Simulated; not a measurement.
AcSe (space group P-6m2, No. 187). Coordinates: coordinates from a relaxation at fixed volume with DFT PBEsol, scalar-relativistic, plane waves, PAW; the starting structure was generated, so it need not be a known form of this composition.

```xyz
2
Lattice="4.1627 0.0000 0.0000 -2.0813 3.6050 0.0000 0.0000 0.0000 4.1042" Properties=species:S:1:pos:R:3 pbc="T T T"
Ac    0.0000    0.0000    0.0000
Se    2.0813    1.2017    2.0521
```

Bonds are taken as Ac–Se below 3.6 Å; no other contact counts. Atoms with one bond or none are removed and atoms with two bonds are replaced by edges, until no such atom is left.

What net does this leave?

The result is a uninodal 6-connected, three-periodic net: Ac and Se are 6-connected nodes. It is the acs net, known from WC. It is a single net, without interpenetration.

```tsv
node	links	point symbol	coordination sequence
Ac and Se	6	4^9.6^6	6 20 42 74 114 164
```

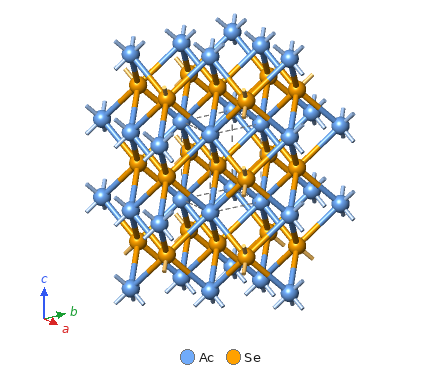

Nodes are coloured by element. Edges to nodes outside the piece are drawn as stubs.

Time and hardware: a run of the PBEsol fixed-volume relaxation behind this (2 atoms in its input) needed 18 s of wall time on 4 threads (processor not recorded). The program was a development build.
